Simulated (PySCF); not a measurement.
```
atom    x (Å)    y (Å)    z (Å)
   O  -1.6026   1.2774  -1.1330
   C  -1.6652   0.6765  -0.1232
   F  -2.6327   0.9694   0.7856
   C  -0.8362  -0.4752   0.3622
   C   0.4417  -0.6413  -0.4597
   C   1.5455   0.2664   0.0555
   F   1.8856  -0.0346   1.3211
   F   2.6612   0.1542  -0.6753
   F   1.2033   1.5585   0.0556
   H  -0.6175  -0.3368   1.4242
   H  -1.4608  -1.3691   0.2752
   H   0.8163  -1.6638  -0.4017
   H   0.2570  -0.3812  -1.5042
```

Geometry: GFN2-xTB.

These are results of PySCF 2.14.0, PBE0/pcSseg-1, SCF density, gas phase, non-relativistic, not measurements.

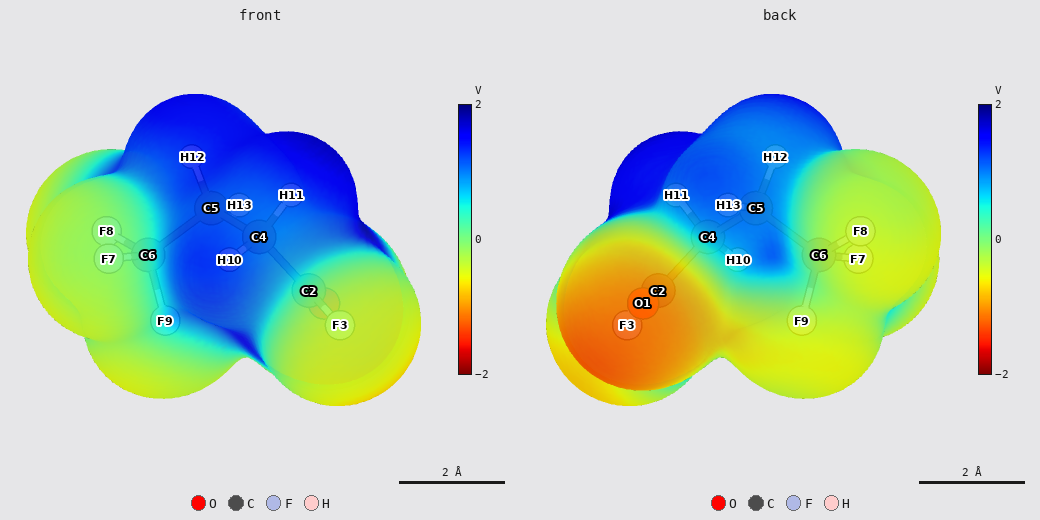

C$_{4}$H$_{4}$F$_{4}$O (SMILES O=C(F)CCC(F)(F)F). The electrostatic potential painted on the density surface at 0.002 e/bohr³, seen from the front and from behind; the colour scale runs from red (negative) to blue (positive).

Which sites attract a positive test charge, and which a negative one?

Answer. A positive charge is drawn to the negative regions and a negative charge to the positive ones. The most negative region (about −1.3 V) lies over O1, the most positive (about +1.7 V) over C2 and H11. O1 is a likely acceptor of a hydrogen bond.

Time and hardware: the PBE0/pcSseg-1 NMR shielding run behind this (13 atoms in its input) needed 73 s on one thread (processor not recorded).
